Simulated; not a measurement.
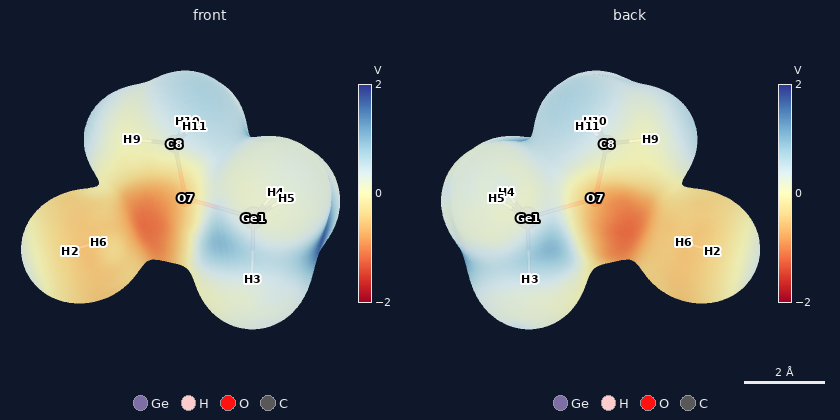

Figure 1: CH6GeO···H2. The molecular electrostatic potential painted on the density surface at 0.002 e/bohr³, seen from the front and from behind; the colour scale runs from red (negative) to blue (positive).

The product side of a reaction path; geometry: PBE0-D4/def2-TZVP.

Computed with RKS PBE0-D4/def2-TZVPP.

```xyz
11

Ge   -1.3141    0.7225   -0.8020
H     3.1932   -0.6223   -1.0146
H    -0.9504    1.1219   -2.2340
H    -1.6830    1.9416    0.0660
H    -2.4536   -0.3146   -0.7581
H     2.4741   -0.4417   -0.9118
O     0.1650   -0.0216   -0.1470
C     0.1357   -0.4945    1.1769
H     1.1191   -0.9106    1.4096
H    -0.0745    0.3067    1.8983
H    -0.6114   -1.2875    1.3167
```

Q: Describe the electrostatic potential map.

A: The most negative region (about −1.1 V, or −25 kcal/mol for a unit charge) lies over O7, the most positive (about +1.6 V, or +37 kcal/mol for a unit charge) over Ge1. O7 is a likely acceptor of a hydrogen bond.

Time and hardware: the PBE0-D4/def2-TZVPP run behind this (11 atoms in its input) needed 1.6 s (wall time) on 4 threads of Arm Neoverse V2. Command: `dft run in.yaml --threads 4 --pin off --events-out ev --progress --plain --max-ram 9574MiB`. The host was shared, and the program was a development build.
